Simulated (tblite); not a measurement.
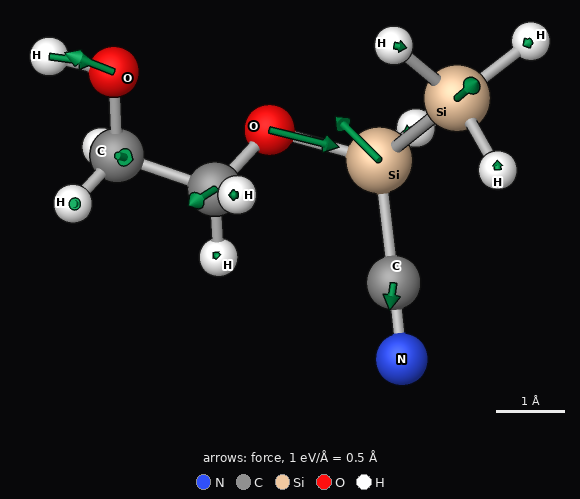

Starting geometry of C3H9NO2Si2 with the computed forces as green arrows. A ball-and-stick model, seen at a tilt.

All numbers below come from GFN2-xTB geometry optimisation, gas phase in tblite. 

Is this structure relaxed? If not, where do the atoms go?

It isn't relaxed: the largest force vector, on a Si atom, is 2.41 eV/Å. The final displacements have little in common with the starting forces (cosine between the two patterns 0.13). The energy falls by 17.8 kcal/mol in 216 geometry steps. An H atom moves most after the best rigid fit: 2.23 Å. By element the largest moves are H 2.23 Å, N 2.00 Å, O 1.76 Å, C 1.05 Å, Si 0.64 Å. Near-neighbour distances that change, for instance: O–Si 4.365 → 2.725 Å, Si–Si 2.215 → 2.307 Å, O–Si 1.695 → 1.633 Å, C–Si 1.835 → 1.874 Å. Bond angles that change, for instance: C–Si–O 112.2° → 97.0°, Si–O–C 114.5° → 126.1°, Si–Si–H 108.5° → 118.9°. Among other motions, groups turn about O–Si by about 140°, C–O by about 135°, Si–Si by about 80°. The run took 1.8 s on 1 thread of Arm Neoverse V1 (shared host).
